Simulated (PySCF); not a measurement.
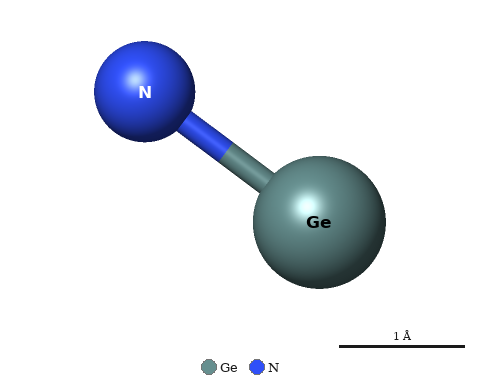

A diatomic species, drawn at its MP2/3-21G (ROHF) bond length. Charge 0, doublet. Singly occupied orbitals: σ↑. Program: PySCF 2.14.0; non-relativistic.

Give the equilibrium distance, the harmonic wavenumber and the dissociation energy to ground-configuration atoms with B2PLYP/3-21G (UKS); BLYP/3-21G (UKS); CCSD(T)/3-21G (ROHF); CCSD/3-21G (ROHF); HF/3-21G (ROHF); MP2/3-21G (ROHF); PBE/3-21G (UKS); revPBE/3-21G (UKS).

The species is GeN.

```csv
level,r_e (Å),ω_e (cm⁻¹),D_e (eV)
B2PLYP/3-21G (UKS),1.665,1075,3.56
BLYP/3-21G (UKS),1.690,947,4.64
CCSD(T)/3-21G (ROHF),1.717,894,3.18
CCSD/3-21G (ROHF),1.701,938,2.85
HF/3-21G (ROHF),1.651,1073,−0.60
MP2/3-21G (ROHF),1.745,801,3.11
PBE/3-21G (UKS),1.686,957,4.59
revPBE/3-21G (UKS),1.693,945,4.27
```

The run warned: large T1 diagnostic; the curve is not smooth near the minimum. The determinant isn't a pure spin state (⟨S²⟩ up to 0.98).
